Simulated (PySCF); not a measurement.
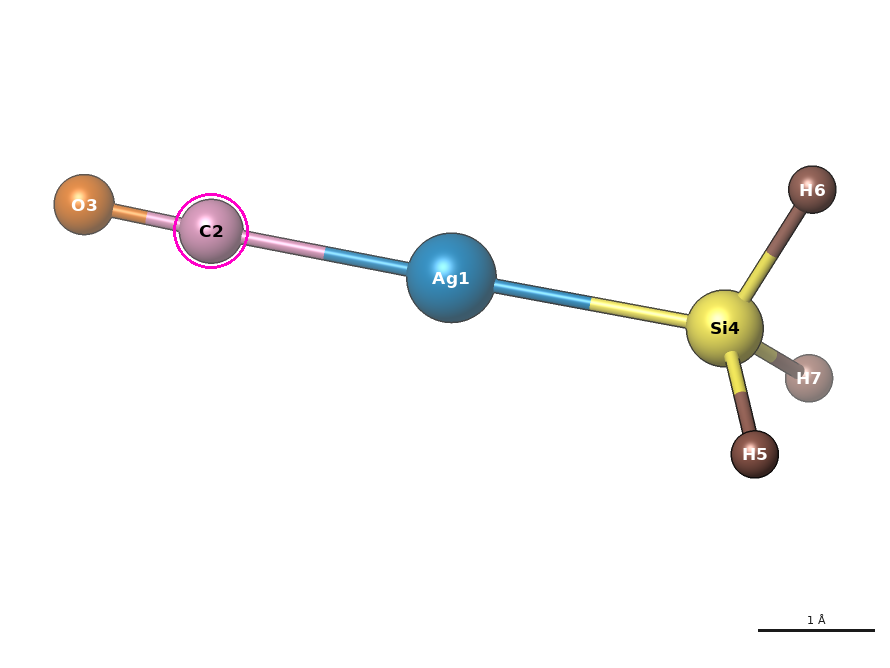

Orthographic view. Distant atoms are faded towards the background colour. The species is neutral and a spin singlet. The computed structure is the end point of a PBE0-D3(BJ)/def2-SVP optimisation. No frequency run is at hand to confirm it as a minimum.

Q: Which atoms are bonded to the circled atom?

A: The circled atom is C2; it is bonded to Ag1, O3.

Q: Which atom is farthest from the viewer?

A: H7, 1.0 Å behind the mean position.

Q: Which atom is nearest the viewer?

A: H5, 1.2 Å in front of the mean position.

Q: What is the shortest path along bonds from the circled atom to H5?

A: C2–Ag1–Si4–H5, 3 bonds; through space the two are 5.32 Å apart.

The PBE0-D3(BJ)/def2-SVP geometry optimisation behind this (7 atoms in its input) took 46 s of wall time on one thread (processor not recorded).
